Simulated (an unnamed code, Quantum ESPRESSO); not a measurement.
# NbN in the rock-salt structure: Hubbard U from linear response

Aim: see how the computed U of Nb in NbN in the rock-salt structure follows the conditions that the steps change.

Main program and level: Quantum ESPRESSO 7.5; functionals named at each step; plane waves, U on orthogonalised atomic orbitals unless named otherwise, collinear spin, no spin–orbit coupling.

**1. Starting point**

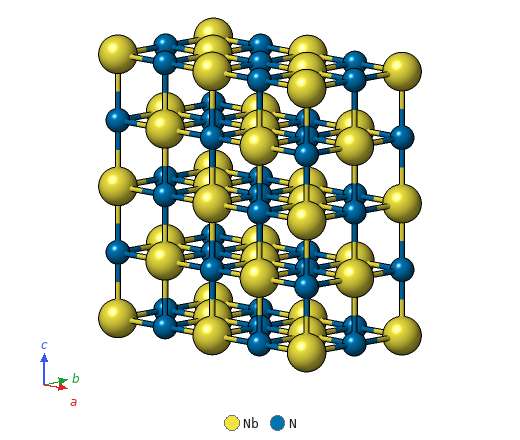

The starting structure, seen from a free direction (niobium yellow, nitrogen blue). 2×1×2 cells are drawn. This picture shows the conventional cell, with its axes. Some periodic images of atoms are drawn too.

This cell was built for the study (rocksalt prototype, lattice typed by the model), not taken from an experiment.

The parent cell was relaxed beforehand in the unnamed code under PBEsol, from parallel moments.

**2. The magnetic state**

The response depends on the magnetic state, so a state is chosen first, with a typed U.

One start converged, under PBEsol with U = 1.35 eV on Nb d, ortho-atomic projectors, Quantum ESPRESSO with GBRV potentials.

pw.in reads:

```
&control
  calculation = 'scf'
  prefix = 'pw'
  outdir = './tmp/'
  pseudo_dir = './pseudo/'
  verbosity = 'low'
/
&system
  ibrav = 0
  nat = 2
  ntyp = 2
  ecutwfc = 45
  ecutrho = 360
  nbnd = 17
  occupations = 'smearing'
  smearing = 'fd'
  degauss = 0.00367493
  nspin = 2
  starting_magnetization(1) = 0.0769
/
&electrons
  conv_thr = 5.0e-09
  electron_maxstep = 120
  mixing_beta = 0.3
  mixing_mode = 'plain'
/
ATOMIC_SPECIES
  Nb 92.9064 Nb.upf
  N 14.0070 N.upf
CELL_PARAMETERS angstrom
  0.00000000 2.19020275 2.19020275
  2.19020275 0.00000000 2.19020275
  2.19020275 2.19020275 0.00000000
ATOMIC_POSITIONS crystal
  Nb 0.00000000 0.00000000 0.00000000
  N 0.50000000 0.50000000 0.50000000
K_POINTS automatic
  8 8 8 0 0 0
HUBBARD {ortho-atomic}
U Nb-4d 1.35
```

Run with:

```bash
$ OMP_NUM_THREADS=1 mpirun -n 8 pw.x -nk 8 -in pw.in > pw.out
```

The program printed:

```text
Program PWSCF v.7.5 starts
[...]
unit-cell volume          =     141.8011 (a.u.)^3
     number of atoms/cell      =            2
[...]
number of electrons       =        18.00
     number of Kohn-Sham states=           17
     kinetic-energy cutoff     =      45.0000  Ry
     charge density cutoff     =     360.0000  Ry
     scf convergence threshold =      5.0E-09
[...]
Exchange-correlation= SLA  PW   PSX  PSC
[...]
Hubbard projectors: ortho-atomic
     Hubbard parameters of DFT+U (Dudarev formulation) in eV:
[...]
atomic species   magnetization
[...]
48 Sym. Ops., with inversion, found
[...]
number of k points=    29  Fermi-Dirac smearing, width (Ry)=  0.0037
[...]
Number of occupied Hubbard levels =    4.0000
     Atomic wfc used for Hubbard projectors are orthogonalized
[...]
iteration #  1     ecut=    45.00 Ry     beta= 0.30
[...]
Number of occupied Hubbard levels =    3.1260
     total energy              =    -137.90898501 Ry
     estimated scf accuracy    <       0.90060617 Ry
     total magnetization       =     0.57 Bohr mag/cell
     absolute magnetization    =     0.60 Bohr mag/cell
     iteration #  2     ecut=    45.00 Ry     beta= 0.30
[...]
total energy              =    -138.06830640 Ry
     estimated scf accuracy    <       0.02434722 Ry
     total magnetization       =     0.35 Bohr mag/cell
[...]
k = 0.4419 0.0884-0.0884 (   722 PWs)   bands (ev):
[...]
k = 0.0000-0.5303 0.5303 (   718 PWs)   bands (ev):
[...]
k =-0.7071 0.0000 0.0000 (   740 PWs)   bands (ev):
[...]
k = 0.3536 0.1768 0.0000 (   723 PWs)   bands (ev):
[...]
k =-0.1768-0.5303 0.7071 (   728 PWs)   bands (ev):
[...]
k =-0.0884-0.4419 0.6187 (   719 PWs)   bands (ev):
[...]
k = 0.0000-0.3536 0.5303 (   720 PWs)   bands (ev):
[...]
k =-0.7071 0.1768-0.0000 (   730 PWs)   bands (ev):
[...]
37.4676
          k =-0.7071 0.3536 0.0000 (   724 PWs)   bands (ev):
   -35.3215 -11.8205 -11.8205 -11.5774   4.7256  14.1799  14.8182  14.8182
    20.7881  20.7881  23.7697  24.5254  25.5967  32.6847  32.7534  32.7534
    36.9261
     the Fermi energy is    20.9428 ev
!    total energy              =    -138.07357711 Ry
     estimated scf accuracy    <          3.0E-09 Ry
     smearing contrib. (-TS)   =      -0.00079680 Ry
     internal energy E=F+TS    =    -138.07278031 Ry
     The total energy is F=E-TS. E is the sum of the following terms:
     one-electron contribution =      -4.79214954 Ry
     hartree contribution      =      14.96155808 Ry
     xc contribution           =     -23.79224757 Ry
     ewald contribution        =    -124.56602772 Ry
     Hubbard energy            =       0.11608643 Ry
     total magnetization       =     0.00 Bohr mag/cell
     absolute magnetization    =     0.00 Bohr mag/cell
     convergence has been achieved in  12 iterations
=------------------------------------------------------------------------------=
   JOB DONE.
=------------------------------------------------------------------------------=
```

Elapsed: 2.7 s, on 8 MPI ranks of Arm Neoverse V2, shared host; peak memory 0.53 GiB.

No atom keeps a moment above 0.05 μB.

**3. Reference state for the response (PBEsol, q = 0 alone, QE, GBRV)**

The response needs a tightly converged ground state with the Hubbard machinery on and a vanishing or chosen U.

The potential files are GBRV's for PBEsol; pw.x takes the functional from them.

pw.in: that of step 2 with these lines changed.

```diff
@@ -14,2 +14,3 @@
   nbnd = 17
+  force_symmorphic = .true.
   occupations = 'smearing'
@@ -17,7 +18,5 @@
   degauss = 0.00367493
-  nspin = 2
-  starting_magnetization(1) = 0.0769
 /
 &electrons
-  conv_thr = 5.0e-09
+  conv_thr = 5.0e-12
   electron_maxstep = 120
@@ -37,4 +36,4 @@
 K_POINTS automatic
-  8 8 8 0 0 0
+  7 7 7 0 0 0
 HUBBARD {ortho-atomic}
-U Nb-4d 1.35
+U Nb-4d 1e-08
```

The program printed:

```text
[banner, memory and clock lines left out]
Program PWSCF v.7.5 starts
[...]
unit-cell volume          =     141.8011 (a.u.)^3
     number of atoms/cell      =            2
[...]
number of electrons       =        18.00
     number of Kohn-Sham states=           17
     kinetic-energy cutoff     =      45.0000  Ry
     charge density cutoff     =     360.0000  Ry
     scf convergence threshold =      5.0E-12
[...]
Exchange-correlation= SLA  PW   PSX  PSC
[...]
Hubbard projectors: ortho-atomic
     Hubbard parameters of DFT+U (Dudarev formulation) in eV:
[...]
48 Sym. Ops., with inversion, found
[...]
number of k points=    20  Fermi-Dirac smearing, width (Ry)=  0.0037
[...]
Number of occupied Hubbard levels =    4.0000
     Atomic wfc used for Hubbard projectors are orthogonalized
[...]
iteration #  1     ecut=    45.00 Ry     beta= 0.30
[...]
Number of occupied Hubbard levels =    3.1400
     total energy              =    -138.03427644 Ry
     estimated scf accuracy    <       0.89008172 Ry
     iteration #  2     ecut=    45.00 Ry     beta= 0.30
[...]
total energy              =    -138.19204398 Ry
     estimated scf accuracy    <       0.01874088 Ry
     iteration #  3     ecut=    45.00 Ry     beta= 0.30
[...]
total energy              =    -138.19177063 Ry
     estimated scf accuracy    <       0.00662940 Ry
[...]
k =-0.2020-0.4041 0.4041 (   724 PWs)   bands (ev):
[...]
k =-0.1010-0.3030 0.3030 (   733 PWs)   bands (ev):
[...]
k =-0.0000-0.2020 0.2020 (   724 PWs)   bands (ev):
[...]
k = 0.4041-0.0000 0.0000 (   721 PWs)   bands (ev):
[...]
k = 0.5051 0.1010-0.1010 (   722 PWs)   bands (ev):
[...]
k =-0.1010-0.5051 0.5051 (   718 PWs)   bands (ev):
[...]
k = 0.0000-0.4041 0.4041 (   728 PWs)   bands (ev):
[...]
k = 0.6061-0.0000 0.0000 (   724 PWs)   bands (ev):
[...]
k =-0.0000-0.6061 0.6061 (   726 PWs)   bands (ev):
[...]
k = 0.4041 0.2020 0.0000 (   722 PWs)   bands (ev):
[...]
k =-0.2020-0.4041 0.6061 (   721 PWs)   bands (ev):
[...]
k =-0.1010-0.5051 0.7071 (   729 PWs)   bands (ev):
[...]
37.0449
          k = 0.0000-0.4041 0.6061 (   719 PWs)   bands (ev):
   -35.2762 -11.8175 -11.7914 -11.4588   4.6672  13.7992  14.7615  14.7718
    20.0835  21.4574  23.5321  24.6336  25.7032  32.0714  32.4888  32.8610
    37.0952
     the Fermi energy is    20.7576 ev
!    total energy              =    -138.19228911 Ry
     estimated scf accuracy    <          1.5E-12 Ry
     smearing contrib. (-TS)   =      -0.00073588 Ry
     internal energy E=F+TS    =    -138.19155323 Ry
     The total energy is F=E-TS. E is the sum of the following terms:
     one-electron contribution =      -4.80314481 Ry
     hartree contribution      =      14.96869878 Ry
     xc contribution           =     -23.79107948 Ry
     ewald contribution        =    -124.56602772 Ry
     Hubbard energy            =       0.00000000 Ry
     convergence has been achieved in  11 iterations
```

Run time: 1.6 s. Hardware: 8 MPI ranks; peak memory 0.06 GiB; 12 s of CPU time.

This step gave:

```
final state : non-magnetic
```

**4. PBEsol, q = 0 alone, QE, GBRV**

The cheapest recipe shifts the site in the one cell. hp.x does this by perturbation theory on a saved ground state with a vanishing U.

hp.in reads:

```
&inputhp
  prefix = 'pw'
  outdir = './tmp/'
  nq1 = 1, nq2 = 1, nq3 = 1
  conv_thr_chi = 1.0e-06
  iverbosity = 2
/
```

Run with:

```bash
$ OMP_NUM_THREADS=1 mpirun -n 8 hp.x -nk 8 -in hp.in > hp.out
```

The program printed:

```text
[banner, memory and clock lines left out]
Program HP v.7.5 starts
[...]
Calculation of Hubbard parameters using the HP code based on DFPT
[...]
Exchange-correlation= PBESOL
[...]
unit-cell volume          =      141.8011 (a.u.)^3
     number of atoms/cell      =             2
[...]
Input Hubbard parameters (in eV):
[...]
The grid of q-points ( 1, 1, 1)  (  1 q-points ) :
[...]
Calculation for q #   1 = (   0.0000000   0.0000000   0.0000000 )
[...]
G cutoff =  312.4202  (  16361 G-vectors)     FFT grid: ( 36, 36, 36)
     G cutoff =  156.2101  (   5817 G-vectors)  smooth grid: ( 25, 25, 25)
[...]
Atomic wfc used for the projector on the Hubbard manifold are orthogonalized
[...]
atom #  1   q point #   1   iter #   1
[...]
chi:   1  -0.2612321190
[...]
atom #  1   q point #   1   iter #   2
[...]
chi:   1  -0.1131528294   residue:    0.1480792895
[...]
atom #  1   q point #   1   iter #   3
[...]
chi:   1  -0.1316411622   residue:    0.0184883327
[...]
atom #  1   q point #   1   iter #   4
[...]
chi:   1  -0.1304477724   residue:    0.0011933898
[...]
atom #  1   q point #   1   iter #   5
[...]
chi:   1  -0.1302706986   residue:    0.0001770738
[...]
atom #  1   q point #   1   iter #   6
[...]
chi:   1  -0.1302123570   residue:    0.0000583416
[...]
atom #  1   q point #   1   iter #   7
[...]
chi:   1  -0.1302190348   residue:    0.0000066779
[...]
atom #  1   q point #   1   iter #   8
[...]
chi:   1  -0.1302193417   residue:    0.0000003069
[...]
CONVERGENCE HAS BEEN REACHED
[...]
q #   1 =  0.000000000   0.000000000   0.000000000
     Post-processing calculation of Hubbard parameters ...
[...]
```

Wall time 2.7 s (8 MPI ranks); peak memory 0.49 GiB.

The response of each shell:

```
               site  electrons  χ₀ (1/eV)  χ (1/eV)  U (eV)
Nb (site 1 of hp.x)      3.884    -0.2612   -0.1302    3.85
```

For Nb the on-site elements alone give 1/χ₀ − 1/χ = 3.85 eV, and the program reports 3.85 eV from the full matrices.

Hubbard_parameters.dat:

```text
=-------------------------------------------------------------------------------=

                                 Hubbard U parameters:

       site n.  type  label  spin  new_type  new_label  manifold  Hubbard U (eV)
         1        1   Nb       1      1         Nb         4d       3.8513

  =-------------------------------------------------------------------------------=

          chi0 matrix :
   -0.261232

          chi matrix :
   -0.130219

        chi0^{-1} matrix :
   -3.828013

        chi^{-1} matrix :
   -7.679351

         Hubbard matrix :
    3.851338
```

U on Nb is 3.85 eV. All images of the site are shifted together here, so the value is not converged.

Spin is switched off in this run, so a non-magnetic state is imposed, not found.

**5. SCF at the computed U (PBEsol+U (3.85 eV, computed), QE, GBRV)**

A last run at the computed value shows what it does to the state.

pw.in: that of step 3 with these lines changed.

```diff
@@ -14,3 +14,2 @@
   nbnd = 17
-  force_symmorphic = .true.
   occupations = 'smearing'
@@ -20,3 +19,3 @@
 &electrons
-  conv_thr = 5.0e-12
+  conv_thr = 5.0e-09
   electron_maxstep = 120
@@ -38,2 +37,2 @@
 HUBBARD {ortho-atomic}
-U Nb-4d 1e-08
+U Nb-4d 3.85
```

Run with:

```bash
$ OMP_NUM_THREADS=1 mpirun -n 8 pw.x -nk 8 -in pw.in > pw.out
```

The program printed:

```text
[banner, memory and clock lines left out]
Program PWSCF v.7.5 starts
[...]
unit-cell volume          =     141.8011 (a.u.)^3
     number of atoms/cell      =            2
[...]
number of electrons       =        18.00
     number of Kohn-Sham states=           17
     kinetic-energy cutoff     =      45.0000  Ry
     charge density cutoff     =     360.0000  Ry
     scf convergence threshold =      5.0E-09
[...]
estimated scf accuracy    <          6.7E-11 Ry
     smearing contrib. (-TS)   =      -0.00066371 Ry
     internal energy E=F+TS    =    -137.86160644 Ry
     The total energy is F=E-TS. E is the sum of the following terms:
     one-electron contribution =      -4.76161824 Ry
     hartree contribution      =      14.92876295 Ry
     xc contribution           =     -23.79079361 Ry
     ewald contribution        =    -124.56602772 Ry
     Hubbard energy            =       0.32807017 Ry
     convergence has been achieved in  11 iterations
[key lines of the parts left out:]
!    total energy              =    -137.86227015 Ry
the Fermi energy is    20.9362 ev
```

Run time: 1.6 s. Hardware: 8 MPI ranks; peak memory 0.06 GiB; 12 s of CPU time.

Numbers from this step:

```yaml
final_state: non-magnetic
```

**6. Reference state for the response (PBEsol, q-mesh 2×2×2, QE, GBRV)**

The response needs a tightly converged ground state with the Hubbard machinery on and a vanishing or chosen U.

pw.in: that of step 5 with these lines changed.

```diff
@@ -14,2 +14,3 @@
   nbnd = 17
+  force_symmorphic = .true.
   occupations = 'smearing'
@@ -19,3 +20,3 @@
 &electrons
-  conv_thr = 5.0e-09
+  conv_thr = 5.0e-12
   electron_maxstep = 120
@@ -35,4 +36,4 @@
 K_POINTS automatic
-  7 7 7 0 0 0
+  8 8 8 0 0 0
 HUBBARD {ortho-atomic}
-U Nb-4d 3.85
+U Nb-4d 1e-08
```

The program printed:

```text
[banner, memory and clock lines left out]
Program PWSCF v.7.5 starts
[...]
unit-cell volume          =     141.8011 (a.u.)^3
     number of atoms/cell      =            2
[...]
number of electrons       =        18.00
     number of Kohn-Sham states=           17
     kinetic-energy cutoff     =      45.0000  Ry
     charge density cutoff     =     360.0000  Ry
     scf convergence threshold =      5.0E-12
[...]
estimated scf accuracy    <          4.5E-12 Ry
     smearing contrib. (-TS)   =      -0.00085549 Ry
     internal energy E=F+TS    =    -138.18906174 Ry
     The total energy is F=E-TS. E is the sum of the following terms:
     one-electron contribution =      -4.80832223 Ry
     hartree contribution      =      14.97796249 Ry
     xc contribution           =     -23.79267429 Ry
     ewald contribution        =    -124.56602772 Ry
     Hubbard energy            =       0.00000000 Ry
     convergence has been achieved in  19 iterations
[key lines of the parts left out:]
!    total energy              =    -138.18991724 Ry
the Fermi energy is    20.8684 ev
```

Run time: 2.3 s. Hardware: 8 MPI ranks; peak memory 0.47 GiB; 18 s of CPU time.

Read from the output:

| Property | Result |
| --- | --- |
| final state | non-magnetic |

(Part 1 of 4 ends here.)

[Logs and program files are shortened in this print: banners, set-up blocks, solver, clock and traceback lines can be left out without a mark of their own.]

[Logs are printed without paths, hosts, clocks, repeated set-up lines and the standing remarks that a program may print on its own settings, such as how far it seeks lower states.]

[Hosts, paths, dates, database ids (printed as entryN), source tags and the programs' standing remarks are cut or masked in the printed files.]

[Where a cell is said to come from a database of computed structures, the database is the Materials Project.]
